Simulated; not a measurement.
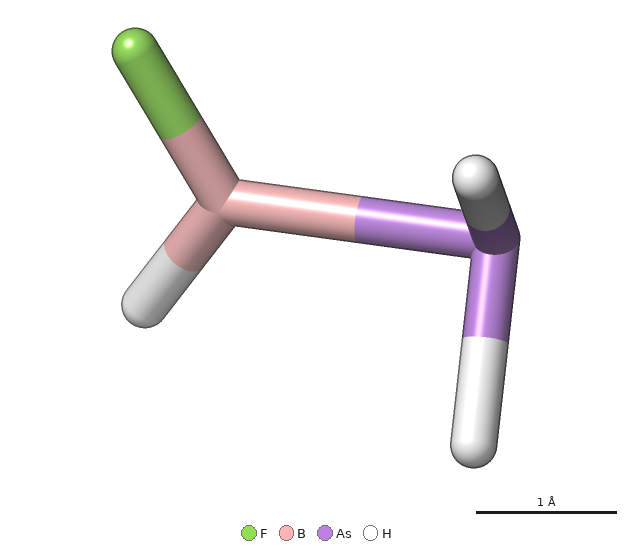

Starting geometry of the run.

The calculation was set up as follows.

```yaml
crystal:
  periodic: [false, false, false]
  atoms:
    - {symbol: F, position_ang: [-1.860991, -0.268242, 0.256031]}
    - {symbol: B, position_ang: [-0.693083, -0.481899, -0.319535]}
    - {symbol: As, position_ang: [0.750095, 0.941733, -0.243930]}
    - {symbol: H, position_ang: [-0.563869, -1.486983, -0.961191]}
    - {symbol: H, position_ang: [1.865610, -0.055557, 0.003648]}
    - {symbol: H, position_ang: [0.544339, 1.286950, 1.218676]}
basis:
  gaussian: {orbitals: def2-SVP}
hamiltonian: {xc: {name: revPBE}}
md: {timestep: 1 fs, n_steps: 50, ensemble: nvt_langevin, temperature: 1000, initial_velocities: maxwell_boltzmann, friction: 0.01, seed: 645}
```

Command:

```sh
dft run in.yaml --threads 2 --pin off --events-out ev --progress --plain --max-ram 4352MiB
```

What the program printed (its end):

```
mean field -64267.92539085 eV, -2361.8026957492 hartree, gradient 1.9e-5 eV, S^2 0.000000; 0 other end points of the search recorded, 0 dependent functions left out
the calculation of the forces begins
reference -64267.92542564 eV, -2361.8026970279 hartree; 25, 25 occupied and 50, 50 virtual orbitals, 839 factors
md step    49: t =    49.00 fs  T =   534.8 K  F+E_penalty+E_count = -64267.92539085 eV  E_kin = 0.414799 eV  (27 SCF iters)
these checks for a lower state are left out or cut short: starts, cluster_reference, orbital_swaps, neighbouring_geometries, increment
839 factors; their error is unknown
mean field -64267.93279829 eV, -2361.8029679677 hartree, gradient 1.9e-5 eV, S^2 0.000000; 0 other end points of the search recorded, 0 dependent functions left out
the calculation of the forces begins
reference -64267.93283293 eV, -2361.8029692408 hartree; 25, 25 occupied and 50, 50 virtual orbitals, 839 factors
839 factors; their error is unknown
mean field -64267.93279829 eV, -2361.8029679677 hartree, gradient 1.9e-5 eV, S^2 0.000000; 1 other end points of the search recorded, 0 dependent functions left out
the calculation of the forces begins
reference -64267.93283293 eV, -2361.8029692408 hartree; 25, 25 occupied and 50, 50 virtual orbitals, 839 factors
md step    50: t =    50.00 fs  T =   608.1 K  F+E_penalty+E_count = -64267.93279829 eV  E_kin = 0.471581 eV  (25 SCF iters)
Total energy: -64267.93283293 eV, -2361.8029692408 hartree
Atom 0 at    -1.893668    -0.594045     0.139258 Å, force     0.279380     0.164441    -0.285473 eV/Å
Atom 1 at    -0.561328    -0.705547    -0.032541 Å, force    -0.390062    -1.427009     0.892083 eV/Å
Atom 2 at     0.539218     1.039938    -0.145477 Å, force    -0.149469     0.012634    -1.483111 eV/Å
Atom 3 at    -0.155913    -1.914592     0.219858 Å, force    -0.082229     1.313631    -0.625805 eV/Å
Atom 4 at     1.834396     0.228591    -0.288480 Å, force     0.147134     0.021173     0.260727 eV/Å
Atom 5 at     0.364804     0.791970     1.311582 Å, force     0.195247    -0.084870     1.241581 eV/Å
Dipole moment:     0.143245    -0.016594     0.007315 e Å
```

The run converged.

The run behind this (6 atoms in its input) took 35 s (wall time) on 2 threads of Arm Neoverse V2. The host was shared, and the program was a development build.
